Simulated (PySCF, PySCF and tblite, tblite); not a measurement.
# C7H7FN−: a path driven as rotation about a bond, and NMR exchange

How fast is rotation about a bond in C7H7FN− (`C=Cc1c[n-]c(F)c1C`), and when do the exchanging lines merge?

Computed with tblite 0.8.0 (tight binding) and PySCF 2.14.0 (DFT, with response routines of our own); each step states its level. Atoms count from 0 throughout.

## 1. The molecule as given

16 atoms, charge -1, multiplicity 1; geometry from: force field or distance geometry start.

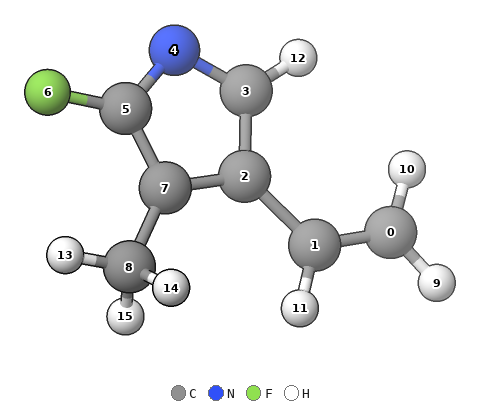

The starting geometry (carbon grey, nitrogen blue, fluorine green, hydrogen white), atoms numbered.

## 2. GFN2-xTB relaxation, start minimum

The job: settings as JSON, then the geometry in Å.

```
{"job": {"xc": "GFN2-xTB", "basis": "xTB", "kind": "relax"}, "charge": -1, "multiplicity": 1}
C      1.913600     1.756200     1.153200
C      1.388600     0.623700     0.666600
C     -0.083400     0.429700     0.222200
C     -1.107400     1.378500     0.214900
N     -2.249800     0.853000    -0.231800
C     -1.976000    -0.410000    -0.542900
F     -2.873000    -1.262600    -1.043300
C     -0.653100    -0.739900    -0.280900
C     -0.013400    -2.061000    -0.501400
H      2.939800     1.817300     1.457300
H      1.291200     2.648100     1.252200
H      2.022400    -0.260200     0.588500
H     -1.045100     2.403300     0.558400
H     -0.730100    -2.778200    -0.913100
H      0.360000    -2.437000     0.448500
H      0.808300    -1.952100    -1.195800
```

The run is started by

```
$ OMP_NUM_THREADS=1 python ens_run.py task.json out
```

The driver reads the study from task.json and runs its stages one after another.

What it wrote:

```text
step      E/eV     max force
  0    -717.94772    3.634
  1    -718.16565    1.338
  2    -718.20172    0.560
  3    -718.22516    0.405
  4    -718.23989    0.382
  5    -718.25202    0.267
  6    -718.26022    0.239
  7    -718.26498    0.195
  8    -718.26720    0.117
  9    -718.26814    0.064
 10    -718.26856    0.059
 11    -718.26879    0.042
 12    -718.26892    0.026
 13    -718.26900    0.018
 14    -718.26904    0.015
 15    -718.26906    0.014
 16    -718.26909    0.016
 17    -718.26913    0.025
 18    -718.26919    0.030
 19    -718.26925    0.029
 20    -718.26932    0.028
 21    -718.26938    0.028
 22    -718.26944    0.025
 23    -718.26949    0.016
 24    -718.26954    0.017
 25    -718.26959    0.015
 26    -718.26962    0.014
 27    -718.26963    0.008
 28    -718.26963    0.005
 29    -718.26964    0.006
 30    -718.26964    0.009
 31    -718.26965    0.007
 32    -718.26965    0.004
 33    -718.26965    0.004
 34    -718.26966    0.004
 35    -718.26966    0.004
 36    -718.26966    0.003
 37    -718.26966    0.003
 38    -718.26966    0.003
```

Relaxing gained 0.322 eV and moved the atoms by 0.05 Å on average (rms).

## 3. Relaxed scan, rotation

The job: settings as JSON, then the geometry in Å.

```
{"job": {"xc": "GFN2-xTB", "basis": "xTB", "coordinate": [["t", [3, 2, 1, 0], 0.25], ["t", [3, 2, 1, 11], 0.25], ["t", [7, 2, 1, 0], 0.25], ["t", [7, 2, 1, 11], 0.25]], "kind": "drive"}, "charge": -1, "multiplicity": 1}
C      1.872142     1.734956     1.138868
C      1.303083     0.624628     0.655025
C     -0.052795     0.461126     0.239368
C     -1.097305     1.394765     0.233617
N     -2.244524     0.882210    -0.230113
C     -1.936439    -0.392255    -0.525527
F     -2.900425    -1.232219    -1.037079
C     -0.631992    -0.739657    -0.274768
C      0.021687    -2.065815    -0.492864
H      2.912655     1.765411     1.429224
H      1.316991     2.650154     1.260569
H      1.924755    -0.263866     0.559336
H     -1.063655     2.425457     0.549005
H     -0.700903    -2.772231    -0.902138
H      0.410556    -2.477301     0.444008
H      0.858570    -1.986419    -1.193955
```

What it wrote:

```text
point  coordinate     E/eV
  0     14.700     -718.25338
  1     29.400     -718.20478
  2     44.200     -718.12623
  3     59.200     -718.03276
  4     74.500     -717.95284
  5     90.000     -717.91835
  6    105.400     -717.94497
  7    120.700     -718.01736
  8    135.700     -718.10665
  9    150.600     -718.19138
 10    165.200     -718.24082
 11    180.000     -718.25730
```

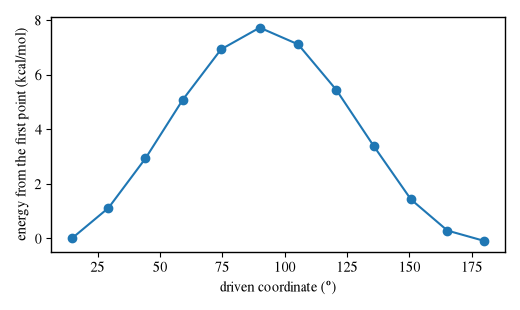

Energy along the scan.

## 4. Nudged elastic band, leg 1

The job, as its differences from that of step 3:

```diff
@@ -1,2 +1,2 @@
-{"job": {"xc": "GFN2-xTB", "basis": "xTB", "coordinate": [["t", [3, 2, 1, 0], 0.25], ["t", [3, 2, 1, 11], 0.25], ["t", [7, 2, 1, 0], 0.25], ["t", [7, 2, 1, 11], 0.25]], "kind": "drive"}, "charge": -1, "multiplicity": 1}
+{"job": {"xc": "GFN2-xTB", "basis": "xTB", "kind": "neb"}, "charge": -1, "multiplicity": 1}
 C      1.872142     1.734956     1.138868
```

What it wrote:

```text
image   E - E0 / eV
  0       0.0000
  1       0.0763
  2       0.2652
  3       0.3498
  4       0.2115
  5       0.0611
  6       0.0114
```

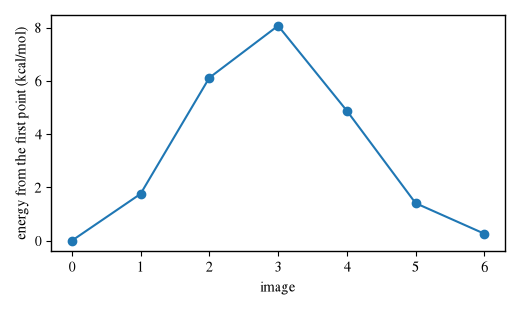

Energy along the band.

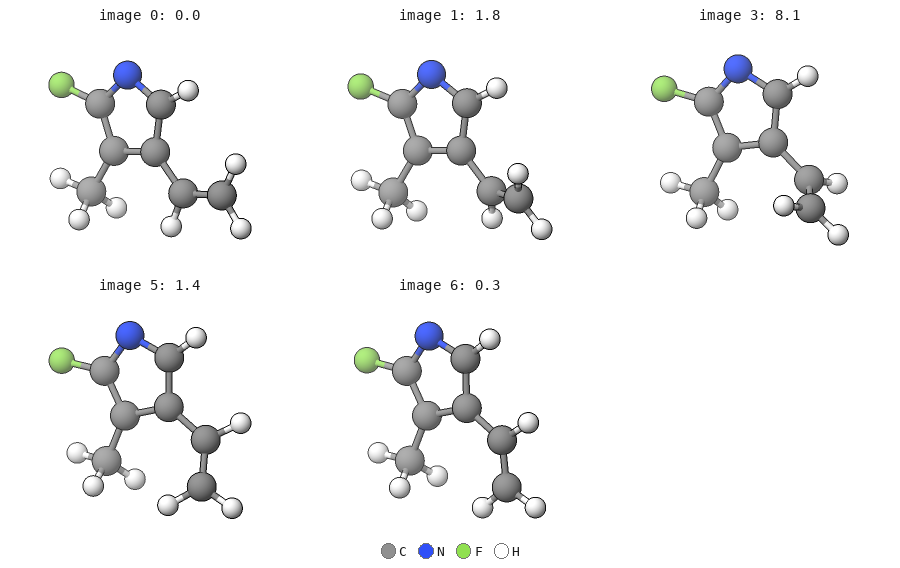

Images along the band, with energies in kcal/mol.

## 5. Saddle search, leg 1

The job: settings as JSON, then the geometry in Å.

```
{"job": {"xc": "GFN2-xTB", "basis": "xTB", "kind": "saddle"}, "charge": -1, "multiplicity": 1}
C      1.861073     1.074443     1.293531
C      1.321985     1.005513     0.085091
C     -0.069967     0.658229    -0.190229
C     -1.124206     1.540747    -0.390090
N     -2.290630     0.903939    -0.625602
C     -1.963680    -0.388000    -0.585237
F     -2.919105    -1.360548    -0.798939
C     -0.628568    -0.636598    -0.327186
C      0.061973    -1.960489    -0.252129
H      2.892830     1.359974     1.456366
H      1.285468     0.854092     2.179127
H      1.945807     1.250167    -0.777599
H     -1.092968     2.619583    -0.360432
H     -0.632167    -2.753487    -0.533137
H      0.432248    -2.167594     0.757317
H      0.919907    -1.999971    -0.930853
```

What it wrote:

```text
step      E/eV     max force
  0    -717.91983   0.0406
  1    -717.91962   0.1136
  2    -717.92024   0.0351
  3    -717.92003   0.0447
  4    -717.92006   0.0894
  5    -717.92029   0.0065
  6    -717.92044   0.0140
  7    -717.92055   0.0295
  8    -717.92065   0.0166
  9    -717.92069   0.0093
 10    -717.92071   0.0067
 11    -717.92071   0.0014
lowest wavenumbers (cm-1): -156.1 72.8 114.4 164.8 221.2 235.3
```

Point group C1; 1 imaginary mode, 156i cm⁻¹, carried by C0, H11, H10, C1. Steps downhill from it reached both ends.

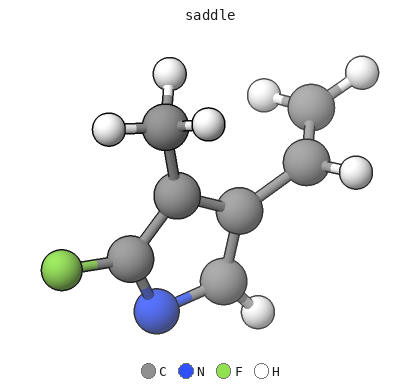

The saddle point.

## 6. Shieldings, start: PBE0/pcSseg-1

The job: settings as JSON, then the geometry in Å.

```
{"job": {"kind": "nmr", "xc": "PBE0", "basis": "pcSseg-1", "pop": false}, "charge": -1, "multiplicity": 1}
C      1.872142     1.734956     1.138868
C      1.303083     0.624628     0.655025
C     -0.052795     0.461126     0.239368
C     -1.097305     1.394765     0.233617
N     -2.244524     0.882210    -0.230113
C     -1.936439    -0.392255    -0.525527
F     -2.900425    -1.232219    -1.037079
C     -0.631992    -0.739657    -0.274768
C      0.021687    -2.065815    -0.492864
H      2.912655     1.765411     1.429224
H      1.316991     2.650154     1.260569
H      1.924755    -0.263866     0.559336
H     -1.063655     2.425457     0.549005
H     -0.700903    -2.772231    -0.902138
H      0.410556    -2.477301     0.444008
H      0.858570    -1.986419    -1.193955
```

What it wrote:

```text
coarse grid: 14096 points
cycle   1  E = -424.8629187615  dE =  1.500e+00  |g| = 6.503e-01  |ddm| = 4.043e+00
cycle   2  E = -424.8435437512  dE =  1.938e-02  |g| = 7.677e-01  |ddm| = 1.780e+00
cycle   3  E = -424.9678478302  dE = -1.243e-01  |g| = 9.946e-02  |ddm| = 9.231e-01
cycle   4  E = -424.9698192781  dE = -1.971e-03  |g| = 4.061e-02  |ddm| = 1.303e-01
cycle   5  E = -424.9701760616  dE = -3.568e-04  |g| = 1.146e-02  |ddm| = 5.047e-02
cycle   6  E = -424.9702052226  dE = -2.916e-05  |g| = 3.979e-03  |ddm| = 1.470e-02
cycle   7  E = -424.9702089753  dE = -3.753e-06  |g| = 6.586e-04  |ddm| = 4.439e-03
final grid: 138656 points
cycle   8  E = -425.0298953209  dE = -4.408e-05  |g| = 8.657e-03  |ddm| = 4.546e-02
cycle   9  E = -425.0298856416  dE =  9.679e-06  |g| = 1.145e-02  |ddm| = 2.202e-02
cycle  10  E = -425.0299131361  dE = -2.749e-05  |g| = 1.776e-03  |ddm| = 1.267e-02
cycle  11  E = -425.0299137655  dE = -6.294e-07  |g| = 3.140e-04  |ddm| = 1.796e-03
cycle  12  E = -425.0299137823  dE = -1.683e-08  |g| = 1.955e-04  |ddm| = 5.878e-04
cycle  13  E = -425.0299137909  dE = -8.558e-09  |g| = 3.143e-05  |ddm| = 2.371e-04
cycle  14  E = -425.0299137911  dE = -1.489e-10  |g| = 1.898e-05  |ddm| = 4.779e-05
converged SCF energy = -425.0299137911

GIAO shielding tensors (ppm)
atom      isotropic    diamagn.    paramagn.     s11        s22        s33       span
  0 C      100.942     253.619    -152.677      6.814    130.971    165.041    158.227
  1 C       46.130     251.777    -205.647    -76.769     54.935    160.224    236.993
  2 C       68.733     255.358    -186.625     12.072     48.319    145.807    133.735
  3 C       67.859     251.423    -183.564     -7.041     72.361    138.257    145.298
  4 N       -7.427     341.588    -349.015   -198.915    -39.065    215.699    414.615
  5 C       21.078     253.512    -232.434    -31.260     40.053     54.442     85.701
  6 F      330.857     475.564    -144.707    252.134    370.068    370.369    118.235
  7 C       98.882     261.308    -162.426     51.952     89.001    155.693    103.741
  8 C      176.343     245.725     -69.382    162.781    178.934    187.314     24.533
  9 H       27.994      30.007      -2.013     25.658     26.183     32.141      6.483
 10 H       26.976      33.415      -6.439     23.635     26.125     31.169      7.534
 11 H       25.165      33.389      -8.224     22.462     22.574     30.459      7.997
 12 H       24.921      34.233      -9.311     21.265     26.480     27.019      5.754
 13 H       29.641      28.873       0.767     24.700     29.675     34.548      9.848
 14 H       29.759      29.813      -0.053     24.913     27.863     36.502     11.589
 15 H       29.758      30.108      -0.350     24.903     27.883     36.488     11.585
```

Run time: 26 s. Hardware: 1 thread of Arm Neoverse V1, shared host; peak memory 0.85 GiB.

In short: HOMO -0.53 eV, LUMO 4.18 eV.

[end of part 1 of 2]
